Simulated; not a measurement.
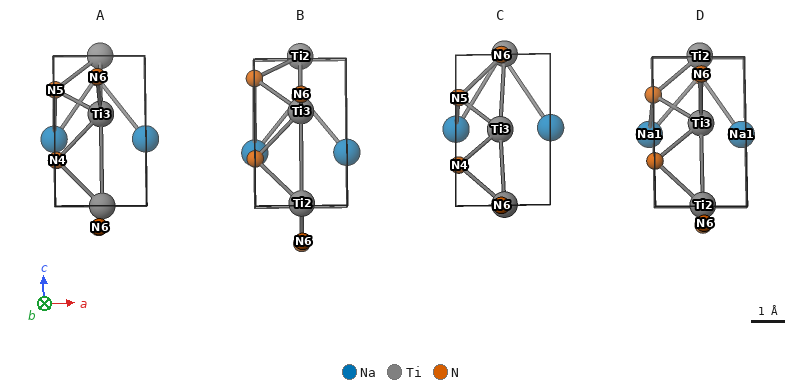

4 geometries from one relaxation of crystalline NaTi₂N₃ (built on the CeAl2Cu3-65 type type), in shuffled order. Style: ball-and-stick. Shown: the cell of the calculation, reduced to other axes, along the b axis. Lengths and directions refer to the drawn axes.

Case: shaken.

Theory: DFT, PBEsol, plane waves, PAW. Set-up: plane-wave cutoff 420 eV; k-point mesh 6 × 6 × 6; occupations fermi dirac; smearing width 0.05 eV; no spin polarisation; cell and atoms relaxed; force threshold 0.01 eV/Å; at most 120 steps.

Q: Put them in the order of the run, from the start to the converged end.

A: C, D, A, B. They are steps 0, 4, 8, 19, at +847 meV per atom, +574 meV per atom, +86.9 meV per atom relative to the last. N6 moves most relative to the cell: 1.29 Å along −c. Largest moves by element: N 1.29 Å, Ti 0.74 Å, Na 0.67 Å. Cell: a 2.947 → 2.869 Å (−2.7 %), b 5.392 → 5.428 Å (+0.7 %), c 5.402 → 5.279 Å (−2.3 %), α 60.5° → 60.9°, β 88.9° → 90.0°, γ 89.4° → 90.0°. Volume −3.8 %. Among the contacts that change: Na1–N5 3.838 → 2.594 Å, Na1–N4 3.625 → 2.592 Å, Ti3–N6 2.695 → 1.828 Å, Ti2–N6 2.663 → 1.828 Å. New near contacts form, among them: Na1–N4 (3.63 → 2.59 Å), Na1–N5 (3.84 → 2.59 Å), Ti3–N6 (2.69 → 1.83 Å). Bond angles that change, for instance: N4–Na1–N5 175.7° → 130.3°, Na1–N5–Ti3 99.5° → 83.1°, Na1–N4–Ti2 98.2° → 83.1°. The space group (tolerance 0.01 Å) goes from P1 (No. 1) to Amm2 (No. 38). Over 17 accepted moves (19 points after the start) the energy falls by 847 meV per atom. Largest force component: 2.1 eV/Å at the start, 0.0061 eV/Å at the end. The pressure goes from −0.51 to −0.01 GPa. The SCF was repeated twice at an unchanged geometry on a basis and grid sized afresh for the cell, which shifted the energy by 0.8 meV per atom at most. The run took 3.2 min on 2 threads of Intel(R) Xeon(R) Platinum 8488C (Sapphire Rapids), with other jobs on the host, peak memory 0.54 GiB.
